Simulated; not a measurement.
**B on Nb(110): change of the work function**

How does B on the hollow site change the work function of Nb(110) as the layer fills?

Method: plane-wave DFT, PBE, built-in PAW.

### Step 1. Set-up

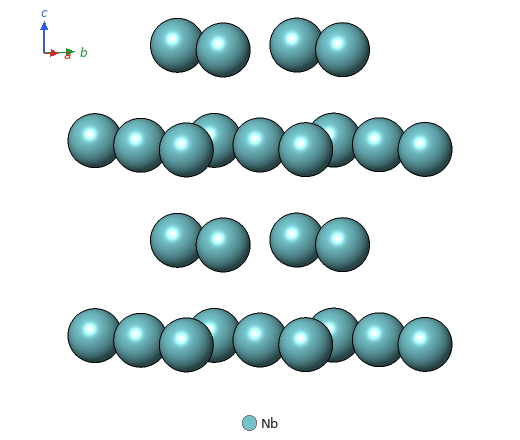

Start, viewed from the side, with the c axis up; niobium teal. 2×2×1 cells are drawn. Some periodic images of atoms are drawn too.

The cell holds 4 atoms: 4 Nb. Cell: a = 2.858 Å, b = 2.858 Å, c = 25.000 Å, α = 90.0°, β = 90.0°, γ = 70.5°. Vacuum lies along c.

### Step 2. The clean slab

The bare slab comes first, as the zero from which every change is counted. The two lowest layers are held at bulk places and the upper ones relax. The dipole correction removes the false field that a one-sided slab makes across the periodic vacuum, so each face gets a flat vacuum level of its own.

File input.yaml:

```yaml
crystal:
  lattice:
    - [2.3334523779, -1.65, 0.0]
    - [2.3334523779, 1.65, 0.0]
    - [0.0, 0.0, 25.0003571337]
  atoms:
    - { symbol: Nb, position: [0.0, 0.0, 0.3599948573] }
    - { symbol: Nb, position: [0.5, 0.5, 0.4533316191] }
    - { symbol: Nb, position: [0.0, 0.0, 0.5466683809] }
    - { symbol: Nb, position: [0.5, 0.5, 0.6400051427] }
kpoints:
  mp_grid: { grid: [12, 12, 1] }
hamiltonian:
  xc: pbe
scf:
  occupations: { method: fermi_dirac, width: 0.1 }
  convergence: { dr2_threshold: 1.0e-08 }
efield:
  axis: 3
  dipole_correction: true
  ramp_position: 0.97
  ramp_width: 0.06
relax:
  f_tol: 0.02
  max_steps: 60
  constraints: [{ sites: [0, 1] }]
output:
  write_potential: true
  write_density: true
  volumetric_format: npy
```

On the command line:

```
dft run input.yaml --threads 4 --pin off --max-ram 16384MiB --backend cpu --events-out ev --progress --plain --runs-dir out
```

Numbers of over 12 decimals in the logs are rounded to 6 here.

What it wrote:

```text
Engine: dft, aarch64-unknown-linux-gnu
Pseudopotentials: kind: paw
Pseudopotential: Nb, paw, valence charge 13, recommended cutoff 420 eV (normal), Nb.paw
Functional definition: PBE
  parameter kappa = 0.804
  parameter beta = 0.066725
  exchange = pbe_x(kappa = kappa, mu = beta*pi^2/3)
  correlation = pbe_c(beta = beta)
Crystal: 4 atoms, lattice volume = 192.513 Å³
Basis set: ecut = 420 eV, 3769 PW (Γ), exchange–correlation on 40×40×360 points (8 copies of the dense FFT grid, shifted against one another)
Bands: 32, of which v1, the nominal top of the filled ones, is band 26 counted from 1 (25 counted from 0)
Symmetry: 4 space group operations
k-points: 43 of 144
Non-local potential: Nb, projectors of the file, l = 0: 3, l = 1: 2, l = 2: 2, l = 3: 1
PAW form: soft (Blöchl's): semilocal exchange-correlation on the pseudo side does not see the compensation charge
PAW one-centre angular grid: Nb, 590 points (default); XC on 64 Gauss nodes
Initial density: superposition of atomic densities (neutral atoms: chi_scale 0, normalization atom), corrected by the library's trained network
Initial wavefunctions: pseudopotential atomic-orbital guess
Functional: x = pbe(κ = 0.804, μ = 0.219515), c = pbe(β = 0.066725)
SCF iter   1: F=—  HF=-18207.315250 eV  |F-HF|=—  |Δ(HF+E_count)|=         —  Δρ=9.75e-3  dr2=3.31e0  ethr=1.77e-3  p=0.000 e·Å  D=2.85e-14 V/Å  ΔV_dip=-0.00 eV  dr2_dipole=3.46e-7  V_vac-E_F(+/−)=4.87/4.87 eV  ⟨swp⟩=7.8  Hψ=6620  notcnv=0
efield: sawtooth ramp at fractional position 0.9700 (set: `efield.ramp_position`, or a place that a band, a saddle search or an elastic batch's reference lends), width 0.0600; the density the first Hamiltonian is built on has a dipole p = 0.000 e·Å; the dipole correction subtracts the counter field D = 2.85e-14 V/Å, which shifts the + side's vacuum level by -0.00 eV against the − side's; the planar-averaged density in the ramp window peaks in size at 3.8e-6 e/Å³
preconditioner: auto → LDOS  [metal: Δε(μ)=0.022 eV  Ē_g=3.353 eV  σ=0.100 eV  W_gap=0.06  n_scr=16 (ndim 8)  ℏωp=12.0 eV  f_vac=0.550  D(μ)=4.82/eV (n_scr^D=16)  β→1.0]
SCF iter   2: F=—  HF=-18207.212039 eV  |F-HF|=—  |Δ(HF+E_count)|=   1.03e-1  Δρ=3.07e-3  dr2=1.93e-1  ethr=1.77e-3  p=-0.000 e·Å  D=-8.90e-6 V/Å  ΔV_dip=0.00 eV  dr2_dipole=7.29e-7  V_vac-E_F(+/−)=4.49/4.49 eV  ⟨swp⟩=2.1  Hψ=1844  notcnv=0
SCF iter   3: F=—  HF=-18207.208754 eV  |F-HF|=—  |Δ(HF+E_count)|=   3.28e-3  Δρ=5.93e-4  dr2=5.77e-3  ethr=3.70e-4  p=-0.000 e·Å  D=-3.40e-6 V/Å  ΔV_dip=0.00 eV  dr2_dipole=4.10e-8  V_vac-E_F(+/−)=4.55/4.55 eV  ⟨swp⟩=1.2  Hψ=1387  notcnv=0
SCF iter   4: F=—  HF=-18207.208629 eV  |F-HF|=—  |Δ(HF+E_count)|=   1.26e-4  Δρ=1.54e-4  dr2=7.62e-5  ethr=1.11e-5  p=0.000 e·Å  D=1.34e-7 V/Å  ΔV_dip=-0.00 eV  dr2_dipole=3.51e-10  V_vac-E_F(+/−)=4.53/4.53 eV  ⟨swp⟩=2.0  Hψ=1725  notcnv=0
SCF iter   5: F=—  HF=-18207.208643 eV  |F-HF|=—  |Δ(HF+E_count)|=   1.47e-5  Δρ=3.90e-5  dr2=6.01e-6  ethr=1.46e-7  p=0.000 e·Å  D=1.81e-7 V/Å  ΔV_dip=-0.00 eV  dr2_dipole=6.51e-11  V_vac-E_F(+/−)=4.53/4.53 eV  ⟨swp⟩=2.6  Hψ=2386  notcnv=0
SCF iter   6: F=—  HF=-18207.208496 eV  |F-HF|=—  |Δ(HF+E_count)|=   1.47e-4  Δρ=1.47e-5  dr2=2.08e-6  ethr=1.16e-8  p=-0.000 e·Å  D=-1.62e-7 V/Å  ΔV_dip=0.00 eV  dr2_dipole=6.95e-12  V_vac-E_F(+/−)=4.53/4.53 eV  ⟨swp⟩=3.0  Hψ=2770  notcnv=0
SCF iter   7: F=—  HF=-18207.208496 eV  |F-HF|=—  |Δ(HF+E_count)|=   1.30e-7  Δρ=4.32e-6  dr2=5.36e-8  ethr=4.00e-9  p=-0.000 e·Å  D=-7.89e-8 V/Å  ΔV_dip=0.00 eV  dr2_dipole=7.06e-14  V_vac-E_F(+/−)=4.53/4.53 eV  ⟨swp⟩=2.1  Hψ=1842  notcnv=0
SCF iter   8: F=-18207.208496 eV  HF=-18207.208496 eV  |F-HF|=1.09e-8  |Δ(HF+E_count)|=   6.18e-8  Δρ=1.14e-6  dr2=3.94e-9  ethr=1.92e-11  p=-0.000 e·Å  D=-4.82e-8 V/Å  ΔV_dip=0.00 eV  dr2_dipole=6.75e-14  V_vac-E_F(+/−)=4.53/4.53 eV  ⟨swp⟩=10.7  Hψ=10041  notcnv=0
SCF 1 converged in 8 iterations: F = -18207.208496 eV  dr2 = 3.94e-9
  greatest PAW one-centre occupation: 0.998 electrons in one spin orbital (limit 2), on the Nb atom at site 1 (counted from 0), in its partial waves of l = 0
relax step   1: F+E_penalty+E_count = -18207.20849629 eV  Δ(F+E_penalty+E_count) = +0.000e0 eV  max|allowed force component| = 3.894e-1 eV/Å  Δτ_max = 0.0000 Å  (8 SCF iters, accepted)
Initial density: handed on by an earlier stage of this run
Initial wavefunctions: those handed on with the density
iter 1 solved again at ethr=8.91e-4 eV; its pass at ethr=3.10e-3 eV (dr2=4.63e-1 eV) is discarded
SCF iter   1: F=—  HF=-18207.238086 eV  |F-HF|=—  |Δ(HF+E_count)|=         —  Δρ=7.19e-3  dr2=5.38e-1  ethr=8.91e-4  p=0.000 e·Å  D=2.41e-7 V/Å  ΔV_dip=-0.00 eV  dr2_dipole=3.75e-2  V_vac-E_F(+/−)=4.55/4.55 eV  ⟨swp⟩=1.5  Hψ=5041  notcnv=0
efield: sawtooth ramp at fractional position 0.9700 (set: `efield.ramp_position`, or a place that a band, a saddle search or an elastic batch's reference lends), width 0.0600; the density the first Hamiltonian is built on has a dipole p = 0.000 e·Å; the dipole correction subtracts the counter field D = 2.41e-7 V/Å, which shifts the + side's vacuum level by -0.00 eV against the − side's; the planar-averaged density in the ramp window peaks in size at 1.7e-6 e/Å³
eigensolver tolerance schedule calibrated: the retry pair's looser diagonalisation under-reported the residual by θ = 0.14 (0.26/decade); ethr = c·dr2/N_el runs at the constant in force after the calibration composes with the one it found (an armed cap, an earlier calibration), c = 1.5e-2
preconditioner: auto → LDOS  [metal: Δε(μ)=0.018 eV  Ē_g=3.370 eV  σ=0.100 eV  W_gap=0.04  n_scr=16 (ndim 8)  ℏωp=12.0 eV  f_vac=0.554  D(μ)=5.21/eV (n_scr^D=16)  β→1.0]
SCF iter   2: F=—  HF=-18207.209043 eV  |F-HF|=—  |Δ(HF+E_count)|=   2.90e-2  Δρ=3.22e-3  dr2=5.71e-2  ethr=1.58e-4  p=0.007 e·Å  D=6.44e-3 V/Å  ΔV_dip=-0.16 eV  dr2_dipole=5.95e-4  V_vac-E_F(+/−)=4.37/4.53 eV  ⟨swp⟩=3.3  Hψ=2989  notcnv=0
SCF iter   3: F=—  HF=-18207.204924 eV  |F-HF|=—  |Δ(HF+E_count)|=   4.12e-3  Δρ=1.43e-3  dr2=1.52e-2  ethr=1.68e-5  p=0.003 e·Å  D=2.81e-3 V/Å  ΔV_dip=-0.07 eV  dr2_dipole=7.68e-6  V_vac-E_F(+/−)=4.46/4.54 eV  ⟨swp⟩=3.1  Hψ=2994  notcnv=0
SCF iter   4: F=—  HF=-18207.202553 eV  |F-HF|=—  |Δ(HF+E_count)|=   2.37e-3  Δρ=3.42e-4  dr2=7.98e-4  ethr=4.45e-6  p=0.004 e·Å  D=3.39e-3 V/Å  ΔV_dip=-0.08 eV  dr2_dipole=2.67e-7  V_vac-E_F(+/−)=4.44/4.53 eV  ⟨swp⟩=2.6  Hψ=2412  notcnv=0
SCF iter   5: F=—  HF=-18207.202529 eV  |F-HF|=—  |Δ(HF+E_count)|=   2.35e-5  Δρ=9.09e-5  dr2=2.93e-5  ethr=2.34e-7  p=0.004 e·Å  D=3.58e-3 V/Å  ΔV_dip=-0.09 eV  dr2_dipole=4.90e-7  V_vac-E_F(+/−)=4.44/4.53 eV  ⟨swp⟩=3.2  Hψ=2733  notcnv=0
SCF iter   6: F=—  HF=-18207.202389 eV  |F-HF|=—  |Δ(HF+E_count)|=   1.40e-4  Δρ=2.49e-5  dr2=4.44e-6  ethr=8.60e-9  p=0.004 e·Å  D=3.50e-3 V/Å  ΔV_dip=-0.09 eV  dr2_dipole=1.74e-6  V_vac-E_F(+/−)=4.44/4.53 eV  ⟨swp⟩=3.0  Hψ=2702  notcnv=0
SCF iter   7: F=—  HF=-18207.202390 eV  |F-HF|=—  |Δ(HF+E_count)|=   4.75e-7  Δρ=7.49e-6  dr2=1.67e-7  ethr=1.30e-9  p=0.004 e·Å  D=3.50e-3 V/Å  ΔV_dip=-0.09 eV  dr2_dipole=3.59e-9  V_vac-E_F(+/−)=4.44/4.53 eV  ⟨swp⟩=2.7  Hψ=2651  notcnv=0
SCF iter   8: F=-18207.202390 eV  HF=-18207.202390 eV  |F-HF|=1.21e-8  |Δ(HF+E_count)|=   1.49e-7  Δρ=1.97e-6  dr2=9.33e-9  ethr=2.94e-12  p=0.004 e·Å  D=3.48e-3 V/Å  ΔV_dip=-0.09 eV  dr2_dipole=2.89e-9  V_vac-E_F(+/−)=4.44/4.53 eV  ⟨swp⟩=8.0  Hψ=10634  notcnv=0
SCF 2 converged in 8 iterations: F = -18207.202390 eV  dr2 = 9.33e-9
  greatest PAW one-centre occupation: 0.998 electrons in one spin orbital (limit 2), on the Nb atom at site 2 (counted from 0), in its partial waves of l = 0
relax step   2: F+E_penalty+E_count = -18207.20238996 eV  Δ(F+E_penalty+E_count) = +6.106e-3 eV  max|allowed force component| = 5.460e-1 eV/Å  Δτ_max = 0.1121 Å  (8 SCF iters, rejected (line search))
SCF iter   1: F=—  HF=-18207.232312 eV  |F-HF|=—  |Δ(HF+E_count)|=         —  Δρ=3.81e-3  dr2=1.71e-1  ethr=2.81e-3  p=0.004 e·Å  D=3.48e-3 V/Å  ΔV_dip=-0.09 eV  dr2_dipole=1.74e-2  V_vac-E_F(+/−)=4.43/4.51 eV  ⟨swp⟩=3.3  Hψ=2664  notcnv=0
efield: sawtooth ramp at fractional position 0.9700 (set: `efield.ramp_position`, or a place that a band, a saddle search or an elastic batch's reference lends), width 0.0600; the density the first Hamiltonian is built on has a dipole p = 0.004 e·Å; the dipole correction subtracts the counter field D = 3.48e-3 V/Å, which shifts the + side's vacuum level by -0.09 eV against the − side's; the planar-averaged density in the ramp window peaks in size at 6.3e-7 e/Å³
preconditioner: auto → LDOS  [metal: Δε(μ)=0.008 eV  Ē_g=3.319 eV  σ=0.100 eV  W_gap=0.02  n_scr=16 (ndim 8)  ℏωp=12.0 eV  f_vac=0.550  D(μ)=5.23/eV (n_scr^D=16)  β→1.0]
SCF iter   2: F=—  HF=-18207.224856 eV  |F-HF|=—  |Δ(HF+E_count)|=   7.46e-3  Δρ=1.60e-3  dr2=1.23e-2  ethr=3.28e-4  p=0.001 e·Å  D=6.92e-4 V/Å  ΔV_dip=-0.02 eV  dr2_dipole=1.65e-4  V_vac-E_F(+/−)=4.51/4.53 eV  ⟨swp⟩=2.0  Hψ=2164  notcnv=0
SCF iter   3: F=—  HF=-18207.224244 eV  |F-HF|=—  |Δ(HF+E_count)|=   6.13e-4  Δρ=7.77e-4  dr2=4.90e-3  ethr=2.36e-5  p=0.002 e·Å  D=2.17e-3 V/Å  ΔV_dip=-0.05 eV  dr2_dipole=2.59e-4  V_vac-E_F(+/−)=4.47/4.53 eV  ⟨swp⟩=3.0  Hψ=2617  notcnv=0
SCF iter   4: F=—  HF=-18207.223479 eV  |F-HF|=—  |Δ(HF+E_count)|=   7.65e-4  Δρ=1.96e-4  dr2=2.48e-4  ethr=9.42e-6  p=0.002 e·Å  D=1.60e-3 V/Å  ΔV_dip=-0.04 eV  dr2_dipole=3.10e-5  V_vac-E_F(+/−)=4.49/4.53 eV  ⟨swp⟩=2.2  Hψ=1964  notcnv=0
SCF iter   5: F=—  HF=-18207.223472 eV  |F-HF|=—  |Δ(HF+E_count)|=   6.98e-6  Δρ=5.31e-5  dr2=1.59e-5  ethr=4.77e-7  p=0.001 e·Å  D=1.41e-3 V/Å  ΔV_dip=-0.04 eV  dr2_dipole=1.61e-7  V_vac-E_F(+/−)=4.49/4.53 eV  ⟨swp⟩=2.1  Hψ=1981  notcnv=0
SCF iter   6: F=—  HF=-18207.223476 eV  |F-HF|=—  |Δ(HF+E_count)|=   4.05e-6  Δρ=1.30e-5  dr2=6.58e-7  ethr=3.06e-8  p=0.002 e·Å  D=1.41e-3 V/Å  ΔV_dip=-0.04 eV  dr2_dipole=8.08e-8  V_vac-E_F(+/−)=4.49/4.53 eV  ⟨swp⟩=2.4  Hψ=2238  notcnv=0
SCF iter   7: F=—  HF=-18207.223328 eV  |F-HF|=—  |Δ(HF+E_count)|=   1.48e-4  Δρ=4.71e-6  dr2=9.91e-8  ethr=1.27e-9  p=0.001 e·Å  D=1.40e-3 V/Å  ΔV_dip=-0.04 eV  dr2_dipole=1.72e-8  V_vac-E_F(+/−)=4.49/4.53 eV  ⟨swp⟩=3.0  Hψ=2706  notcnv=0
SCF iter   8: F=-18207.223328 eV  HF=-18207.223328 eV  |F-HF|=7.40e-9  |Δ(HF+E_count)|=   5.84e-8  Δρ=1.53e-6  dr2=8.89e-9  ethr=1.92e-11  p=0.001 e·Å  D=1.41e-3 V/Å  ΔV_dip=-0.04 eV  dr2_dipole=7.79e-10  V_vac-E_F(+/−)=4.49/4.53 eV  ⟨swp⟩=8.6  Hψ=10247  notcnv=0
SCF 3 converged in 8 iterations: F = -18207.223328 eV  dr2 = 8.89e-9
relax step   3: F+E_penalty+E_count = -18207.22332794 eV  Δ(F+E_penalty+E_count) = -1.483e-2 eV  max|allowed force component| = 4.453e-3 eV/Å  Δτ_max = 0.0537 Å  (8 SCF iters, accepted)
NSCF: frozen V_eff on 43 k-points
the search or the solves at the SCF's close seem to have found levels that the self-consistency loop had missed (the run counts 1). By its estimate they hold under 1e-12 electrons; where the run keeps them, the occupations were computed again with them
WARN: The output density's exchange-correlation potential varies sharply where the density is thin. Do not read a vacuum level from v_tot or v_xc, or from such a field of the output density. On a cell that repeats whose density bears no net charge and no dipole along the vacuum's axis use v_es (v_loc + v_h of the components); under efield.dipole_correction with no amplitude use v_es + v_field, which holds any externa [...]
SCF converged after 8 iterations
Free energy (F): -18207.223328 eV
Harris-Foulkes:  -18207.223328 eV  (|F-HF|=7.40e-9)
Internal energy: -18207.049194 eV  (E = F + TS)
E sigma→0 (E₀):  -18207.136261 eV
Entropy (-TS):   -0.174134 eV (-43.533 meV/atom)
Fermi energy:    4.006922 eV
Dipole field:    D = 0.001448 V/Å  (p = 0.001540 e·Å, saw-weighted, corrected)
Work function:   Φ+ = 4.4924 eV   Φ− = 4.5286 eV
Levels:          The Fermi level and band energies are counted from a zero that moves with the ramp; work functions are not
--- Per-component energies (eV) ---
  E_band       = -991.310328
  E_kinetic    = 1574.965990
  E_local      = -56308.310229  (includes V_loc(G=0)·N_el)
  E_nonlocal   = 481.684187
  E_hartree    = 27269.689687
  E_xc         = -699.311284
  E_vxc        = -847.940007  (∫ρ·V_xc dr)
  E_paw        = -12294.007992  (= ΣΔE_a)
  E_vpaw       = -431.089472  (= ΣTr[D̂ρ^β])
  E_aug_tail   = 0.000027  (compensation charges beyond the density's cutoff)
  E_efield     = 0.000001  (sawtooth field / dipole correction)
  E_vefield    = 0.000464  (∫n·V_field dr)
  E_ewald      = 21768.240419
  E_smearing   = -0.174134  (= −TS)
  E_closure    = -0.000000  (closes the sum)
  Σ components = -18207.223328   (vs F -18207.223328, Δ=0.00e0)
--- Forces (eV/Å), atoms counted from 1 ---
  atom   1  Nb     0.00000000     0.00000000     0.34062080
  atom   2  Nb     0.00000000     0.00000000    -0.33312820
  atom   3  Nb     0.00000000     0.00000000    -0.00306116
  atom   4  Nb     0.00000000     0.00000000    -0.00445260
  max |Σ_I F_I| component: 2.12e-5 eV/Å
--- Band table (eV; the first three rows and the last of 43) ---
  k-point 0: bands = [... 22 lower, 3.4466, 3.5123, 3.6764, 4.0611, 4.1727, 4.6389, 4.6520, 5.6784, ... 2 higher]
  k-point 1: bands = [... 22 lower, 3.4048, 3.4548, 3.6401, 4.0028, 4.2565, 4.3791, 4.7400, 5.2644, ... 2 higher]
  k-point 2: bands = [... 22 lower, 3.1785, 3.3530, 3.5747, 3.7357, 3.8698, 4.4583, 4.7888, 5.0334, ... 2 higher]
  k-point 42: bands = [... 22 lower, 2.6735, 3.3174, 3.8761, 5.5518, 5.7661, 6.0386, 6.2753, 6.6835, ... 2 higher]
--- Relaxed structure (3 steps of the walk, 2 accepted, 0 SCFs on fresh bases) ---
  F+E_penalty+E_count = -18207.22332794 eV   max|allowed force component| = 4.453e-3 eV/Å
  atoms:
    - { symbol: Nb, position: [0.0, 0.0, 0.359995] }
    - { symbol: Nb, position: [0.5, 0.5, 0.4533316191] }
    - { symbol: Nb, position: [0.0, 0.0, 0.547835] }
    - { symbol: Nb, position: [0.5, 0.5, 0.637856] }
```

The job ended after 18 s (4 threads of Arm Neoverse V1, shared host; peak memory 0.57 GiB).

The steps of the relaxation:

| step | energy less that of the first step (eV) | largest force component (eV/Å) |
| --- | --- | --- |
| 1 | 0.0000 | 0.3894 |
| 2 | 0.0061 | 0.5460 |
| 3 | -0.0148 | 0.0045 |

Relaxation step 2 was tried and not accepted.

The run keeps the 4 symmetry operations that it works with, so distortions that break them were not tested.

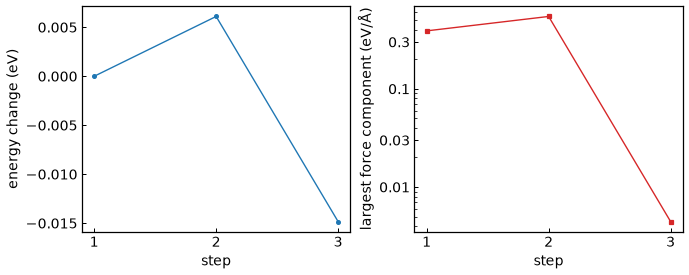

Energy and largest force along the relaxation.

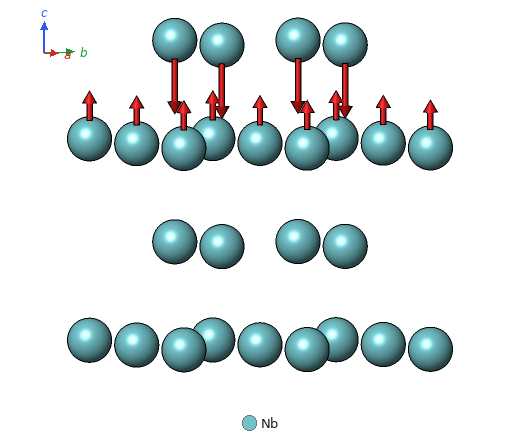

Displacements in the relaxation, exaggerated; the longest in the cell stands for 0.05 Å. 2×2×1 cells are drawn. Some periodic images of atoms are drawn too.

The atoms that moved most (Å):

| atom | dx | dy | dz | length |
| --- | --- | --- | --- | --- |
| Nb4 | 0.000 | 0.000 | -0.054 | 0.054 |
| Nb3 | 0.000 | 0.000 | 0.029 | 0.029 |

Numbers from this step:

```yaml
energy_at_zero_smearing: -18207.1363 eV
work_function_upper_face: 4.492 eV
work_function_lower_face: 4.529 eV
dipole_along_the_normal: 0.001540 e·Å
step_between_the_vacuum_levels: -0.03620 eV
```

Running mean over 2.333 Å of the planar mean; the ramp of the sawtooth is left out. The electron's electrostatic potential energy less the Fermi level by z:

| z (Å) | electron's electrostatic potential energy less the Fermi level (eV) |
| --- | --- |
| 4 | 4.53 |
| 5 | 4.51 |
| 6 | 4.34 |
| 7 | 2.78 |
| 8 | -5.88 |
| 9 | -11.0 |
| 10 | -11.0 |
| 11 | -10.9 |
| 12 | -10.8 |
| 13 | -10.7 |
| 14 | -11.2 |
| 15 | -11.8 |
| 16 | -11.1 |
| 17 | -5.33 |
| 18 | 2.95 |
| 19 | 4.33 |
| 20 | 4.48 |
| 21 | 4.49 |

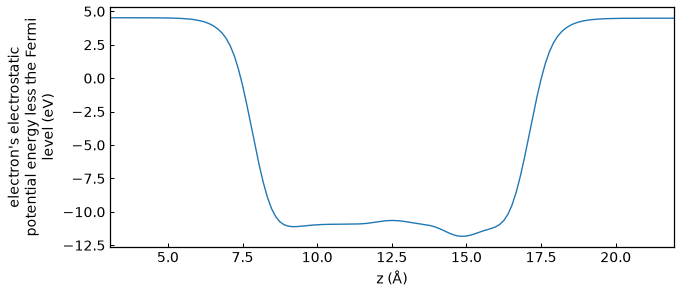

Electron's electrostatic potential energy less the Fermi level against z.

The relaxation took 3 steps and lowered the energy by 0.015 eV; the largest force on the free atoms ends at 0.0045 eV/Å.

The work function of the upper face is 4.49 eV.

[end of part 1 of 4]

[Logs are printed without paths, hosts, clocks, repeated set-up lines and the standing remarks that a program may print on its own settings, such as how far it seeks lower states.]

[Hosts, paths, dates, database ids (printed as entryN), source tags and the programs' standing remarks are cut or masked in the printed files.]

[Maps of the electrostatic potential energy from the program leave out the sawtooth potential of an applied field or a dipole correction, so their vacuum need not be flat; planar profiles and work functions include it.]
